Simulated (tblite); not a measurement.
# C₇H₁₀OSi: frequency calculation

- system: C₇H₁₀OSi, SMILES C=C(C#C[SiH2]C)C(C)=O
- method: GFN2-xTB harmonic vibrations, gas phase (tblite 0.8.0)

It belongs to a series of runs on one base structure; here: H on C replaced by COCH3.

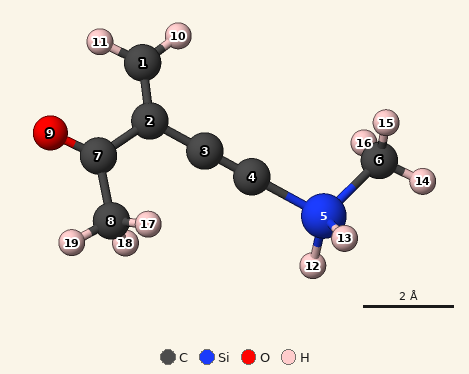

The input geometry (ball-and-stick view, seen at a tilt; atoms are numbered from 1 in the order of the input).

Input file
```
{"job": {"kind": "ir", "xc": "GFN2-xTB", "basis": "xTB"}, "charge": 0, "multiplicity": 1}
C      1.657260     2.012800    -1.263312
C      1.559003     0.808756    -0.686617
C      0.318049     0.271323    -0.271888
C     -0.742661    -0.190389     0.082087
Si    -2.366064    -0.895352     0.619085
C     -3.724743     0.366562     0.221477
C      2.794260    -0.009400    -0.468494
C      2.570403    -1.344842     0.186681
O      3.884421     0.389859    -0.801300
H      0.797702     2.635987    -1.442109
H      2.624161     2.380789    -1.564700
H     -2.288022    -1.149642     2.063155
H     -2.581065    -2.143332    -0.124240
H     -4.703030    -0.010116     0.507959
H     -3.755659     0.590872    -0.841417
H     -3.563961     1.302272     0.750462
H      1.894624    -1.941463    -0.423207
H      2.098114    -1.201043     1.156659
H      3.517403    -1.864392     0.307421
```

The first line tells a small driver script what to run in tblite; the rest is the geometry in Å.

Launched with:
```bash
OMP_NUM_THREADS=1 python <driver script> task.json out
```

The program's output
```
mode    cm-1     km/mol
  1      -8.4      0.00
  2      33.4      7.50
  3      53.8      0.27
  4      98.6      0.85
  5     112.5      0.16
  6     132.5      0.02
  7     137.7      1.75
  8     243.9      0.34
  9     251.7     12.31
 10     263.8      4.28
 11     363.7      7.47
 12     394.8      1.95
 13     411.9      6.44
 14     461.3     78.34
 15     512.7      3.78
 16     565.7     12.58
 17     619.0     16.60
 18     625.1      0.26
 19     676.8    225.71
 20     692.2      0.22
 21     755.1     57.58
 22     775.9    170.68
 23     787.6    100.55
 24     834.5     81.18
 25     840.2    298.20
 26     907.7     18.64
 27     971.1     20.75
 28     991.7     25.09
 29     993.1     16.91
 30    1142.1    125.75
 31    1263.8     77.54
 32    1368.0     24.19
 33    1373.5     10.59
 34    1375.8      6.28
 35    1445.8     19.09
 36    1449.6     10.96
 37    1489.6      0.11
 38    1490.1      0.04
 39    1621.2     47.93
 40    1746.3    346.72
 41    2209.1    470.24
 42    2223.5    228.41
 43    2276.3     70.05
 44    3023.0      9.03
 45    3032.1      5.92
 46    3033.2     40.88
 47    3033.9     41.43
 48    3037.9      2.87
 49    3056.0     17.85
 50    3102.0      4.71
 51    3138.8     12.18
```

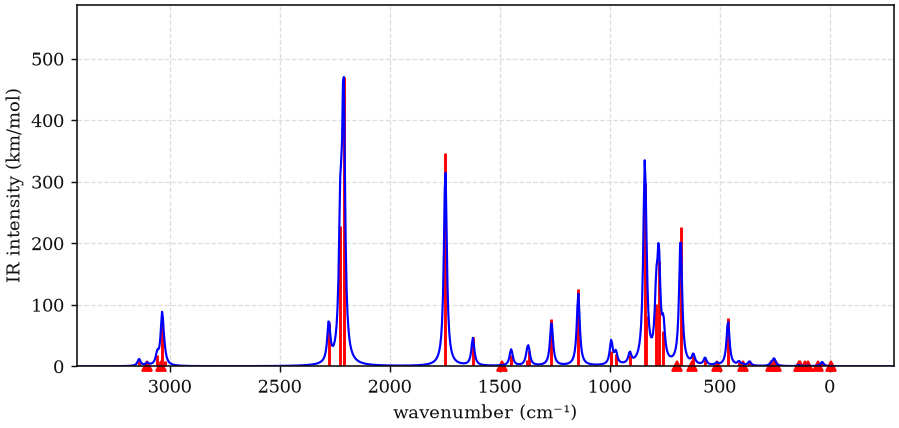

Harmonic infrared spectrum, unscaled: sticks (degenerate modes added up, dark ones marked on the axis) with a Lorentzian envelope of 16 cm⁻¹ full width, scaled to the tallest stick; imaginary modes are drawn at negative wavenumbers. 51 modes from 8i to 3139 cm⁻¹, 1 imaginary beyond 8i (8i cm⁻¹): not a clean minimum; so soft a mode can be a shallow saddle, an incomplete relaxation or noise of the force constants. The strongest line is at 2209 cm⁻¹ (470 km/mol).

Key numbers

| quantity | value |
| --- | --- |
| outcome | converged |
| total energy | −701.3768 eV |
| zero-point energy | 87.8330 kcal/mol |
| hardware | 1 CPU thread, shared host |
| wall time | 0.69 s |
| peak memory | 0.18 GiB |

Hardware used: one thread of Arm Neoverse V2. The machine was shared with other jobs.
